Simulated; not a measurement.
# Atomic calculation, with input and output: C (charge +0.5)

C with charge +0.5 in the configuration [He] 2s2 2p1.5 (both spins equally filled). Computed at this level: non-relativistic Kohn-Sham, LDA (Slater exchange, Perdew-Wang correlation), spin-polarised, spherical densities, point nucleus (the in-house radial solver).

The input:
```
Z 6
configuration [He] 2s2 2p0.75 2p0.75
relativity non-relativistic
functional lda,pw
spin polarised
nucleus point
```

Energies in input and log are in hartree, lengths in bohr.

The program's output:
```
1s      1   1.0000         -10.19845472
2s      1   1.0000          -0.70675980
2p      1   0.7500          -0.39864163
1s      2   1.0000         -10.19845472
2s      2   1.0000          -0.70675980
2p      2   0.7500          -0.39864163
Etot -37.276326524280584
Ekin 37.05340966000722
Encl -86.07100564737434
Eh 16.31980939976433
Exc -4.578539936677802
err 3.8324184072451224e-10
it 13
```

Orbitals:

```tsv
orbital	occupation	energy (eV)	⟨r⟩ (bohr)	outer maximum (bohr)
1s up	1	−277.514	0.2728	0.175
1s down	1	−277.514	0.2728	0.175
2s up	1	−19.232	1.528	1.20
2s down	1	−19.232	1.528	1.20
2p up	0.75	−10.848	1.626	1.14
2p down	0.75	−10.848	1.626	1.14
```

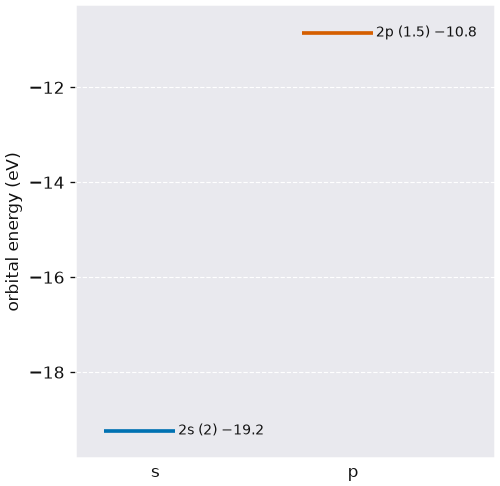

*The outer levels are drawn (occupations in brackets).*

The highest occupied level is 2p at −10.8 eV. From the top down the occupied levels run 2p (−10.8 eV), 2s (−19.2 eV).

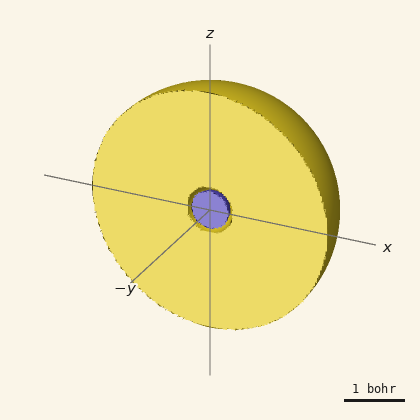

*The 2s orbital. The radial function comes from the spherical calculation and is multiplied by a real spherical harmonic; the overall sign is chosen so that the largest lobe of P(r) is positive. The surface of constant |ψ| that holds about 85 % of the electron is drawn, yellow where ψ is positive and blue where it is negative, with the half in front of the xz plane cut away and the cut face painted.*

It has no angular node and 1 radial node, at r = 0.379 bohr. The outermost maximum of P² lies at 1.20 bohr, ⟨r⟩ = 1.53 bohr, 90 % of the charge lies within 2.43 bohr, and the eigenvalue is −19.2 eV, with 2 electrons in the shell.

Key numbers:

- outcome: converged
- total energy: −37.276327 hartree
- kinetic energy: 37.053410 hartree
- electron–nucleus energy: −86.071006 hartree
- Hartree energy: 16.319809 hartree
- exchange–correlation energy: −4.578540 hartree
- radius at density 0.001 e/bohr³: 3.42 bohr
- SCF iterations: 13
- hardware: 1 CPU thread, shared host

Timing: the run behind this needed 0.09 s of wall time on one thread (processor not recorded).
